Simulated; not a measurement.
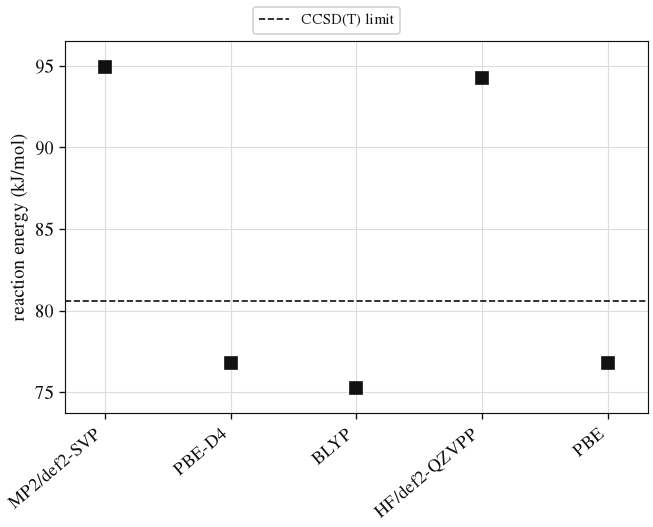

Electronic reaction energy of C₂H₈O₂Si (CC[SiH](O)O) + CH₆NSb ([CH3][SbH][NH2]) → C₂H₈OSi (CC[SiH2]O) + CH₆NOSb ([CH3][Sb]([NH2])[OH]) (SMILES in brackets) at several levels (functionals in def2-TZVPP unless a basis is named), isolated molecules at PBE0-D4 triple-zeta geometries, minima by their frequencies, no zero-point or thermal terms. The line is frozen-core CCSD(T) at the basis limit (MP2 extrapolated from triple and quadruple zeta, plus CCSD(T) less MP2 in a smaller set). No dispersion term is added to BLYP and PBE. The distance of MP2/def2-SVP to the limit includes basis error. Core potentials past Kr. The limit lies 8.8 kJ/mol from CCSD(T)/def2-TZVPP, so the line itself is uncertain by a part of that.

### What do zero-point energy and temperature add?

Zero-point change −2.3 kJ/mol; at 298.15 K and 1 bar the CCSD(T) limit plus thermal terms gives an enthalpy of reaction of 79.9 and a free energy of 76.7 kJ/mol (harmonic PBE0-D4 modes, ideal gas).

### What range do the values span, the line included?

From 75.3 kJ/mol (BLYP) to 94.9 kJ/mol (MP2/def2-SVP).

Caveats: outer-core shells are correlated without core-valence functions, which makes the correlated values less sure; spin-orbit coupling is left out, and with Sb it can shift these values; one conformer of each flexible molecule.
